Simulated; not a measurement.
C2H3ClF2Zn (SMILES FC(F)[CH2][Zn][Cl])

Input file:

```
crystal:
  periodic: [false, false, false]
  atoms:
    - {symbol: C, position_ang: [-2.179077, -0.501773, -0.414612]}
    - {symbol: C, position_ang: [-1.565574, 0.032322, 0.853236]}
    - {symbol: Cl, position_ang: [-4.932549, -3.373322, 0.399243]}
    - {symbol: F, position_ang: [-0.401274, 0.710567, 0.598933]}
    - {symbol: F, position_ang: [-1.243994, -1.014659, 1.699137]}
    - {symbol: Zn, position_ang: [-3.497663, -1.869387, -0.004505]}
    - {symbol: H, position_ang: [-2.615167, 0.323380, -1.012784]}
    - {symbol: H, position_ang: [-1.372260, -0.967575, -1.020198]}
    - {symbol: H, position_ang: [-2.236918, 0.720722, 1.418560]}
basis:
  gaussian:
    orbitals: def2-SVPD
hamiltonian:
  xc: {name: PBE0}
output: {forces: true, orbitals: {seedname: orbitals}}
```

Command:

```sh
dft run input.yaml --threads 2 --pin off --max-ram 4350MiB --events-out events.jsonl --progress --plain --runs-dir runs
```

Geometry: PBE-D3(BJ)/def2-SVP.

All numbers below come from isolated molecule in a Gaussian basis; Kohn-Sham density functional theory, functional PBE0.

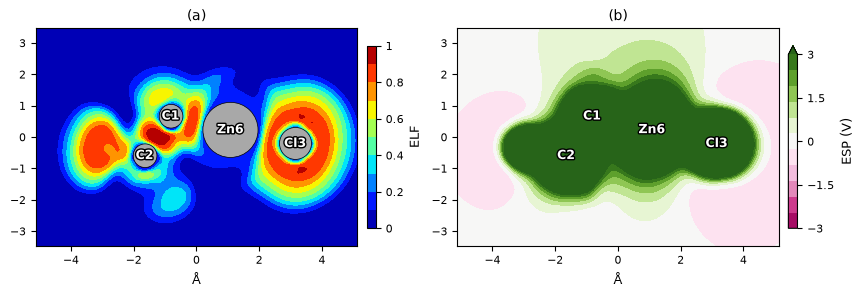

Figure 1. (a) electron localisation function; (b) molecular electrostatic potential on the plane of atoms C2, C1 and Zn6. Grey discs cover the atomic cores in the ELF map.

> Read the bonding off the picture.

Atoms in the plane: C, Cl and Zn.
C–C (1.51 Å): the ELF peaks at about 0.95 between the atoms: a shared electron pair.
C–Zn (1.94 Å): the ELF peaks at about 0.90 in the valence shell of C, 0.7 Å from its nucleus, and is about 0.45 at the midpoint.
Zn–Cl (2.12 Å): the ELF peaks at about 0.80 in the valence shell of Cl, 0.8 Å from its nucleus, and is about 0.45 at the midpoint.
The ELF also peaks beside Cl3 and F4, away from the bonds: lone-pair regions.
In this plane, outside the dense part of the molecule, the potential is most negative (−0.7 V) near F4, which lies off the plane.

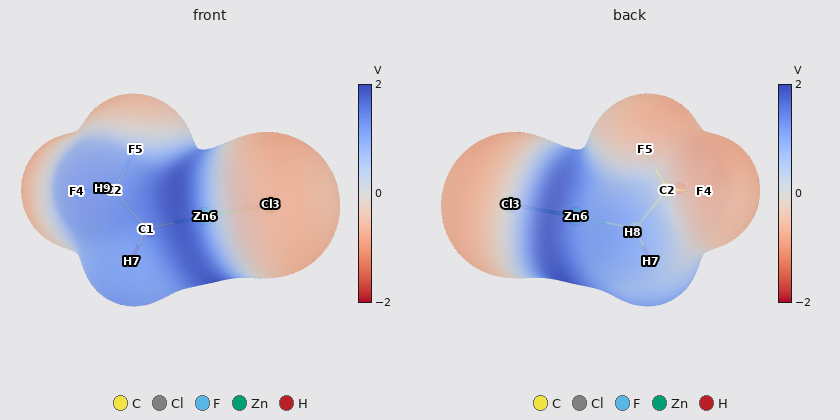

Figure 2. The molecular electrostatic potential painted on the density surface at 0.001 e/bohr³, seen from the front and from behind; red is negative and blue positive.

> Describe the electrostatic potential map.

The most negative region (about −0.8 V) lies over F4 and F5, the most positive (about +1.9 V) over Zn6.

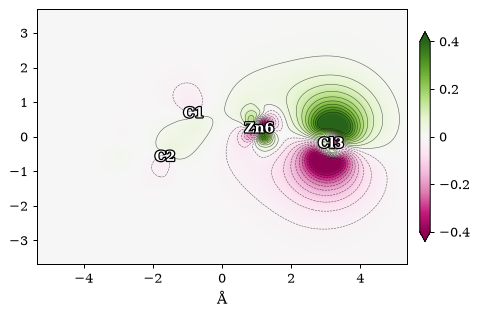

Figure 3. The HOMO−1 on the plane of atoms C2, C1 and Zn6 (values in Å⁻³ᐟ²; the overall sign is arbitrary).

> Where does this orbital lie, and at what energy?

Its weight (Hirshfeld) is mainly on Cl3 (about 90 %) and Zn6 (about 10 %); largely a lone pair of Cl3. Its energy is −9.02 eV.

Cost: the run behind this (9 atoms in its input) needed 13 s of wall time on 2 threads of AMD EPYC 7R43 (Zen 3). The host was shared, and the program was a development build.
